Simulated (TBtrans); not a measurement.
# 21 atomic layers of InP(001), P-terminated, between Ag(100) leads: one junction, two ways to compute it

The conductance of 21 atomic layers of InP(001), P-terminated, between Ag(100) leads, counted for one cell of the surface net, at zero bias, for electrons of each energy, on one geometry (PBE, SIESTA), by DZP basis; SZP basis. SZ, SZP and DZP are atomic-orbital bases of growing size. To fit on one net, parts of the stack are strained in the plane by up to 1.5 %. Spin–orbit coupling is left out. Both spins are treated alike.

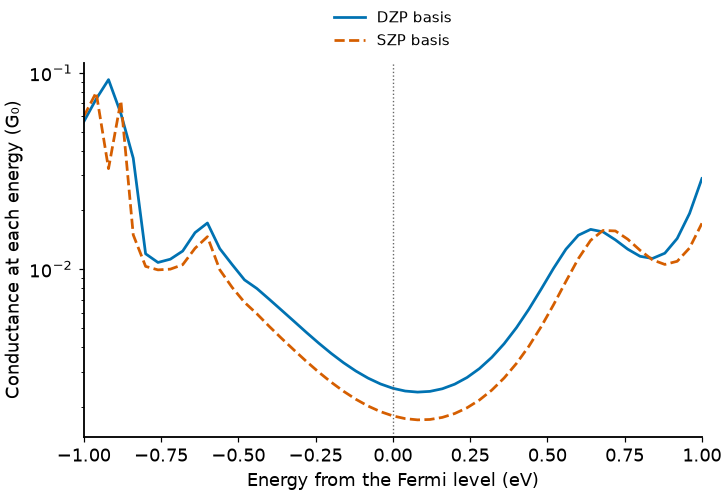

| run | conductance at the Fermi level (G₀ = 2e²/h) |
| --- | --- |
| DZP basis | 0.00248 |
| SZP basis | 0.00179 |

At the Fermi level the largest conductance, 0.00248 G₀ (DZP basis), is 1.4 times the smallest, 0.00179 G₀ (SZP basis). Elsewhere in the window they part by up to a factor of 2.8. Peaks and dips narrower than the step between energies can be missed or misdrawn. PBE makes the gap of a semiconductor too small, which as a rule lets too much through.

Wall times in the study that this comes from, which may hold more runs than are used here (TBtrans, transmission, PBE, In10Ag26P11, 47 atoms, k-mesh 6×6×2, transverse mesh 8×8), all on 4 MPI ranks of Arm Neoverse V1, shared host:

| basis | wall time |
| --- | --- |
| DZP | 3 min |
| SZP | 61 s |

Each time is that of one step. Some steps read the files of earlier runs, which need not all be listed here.
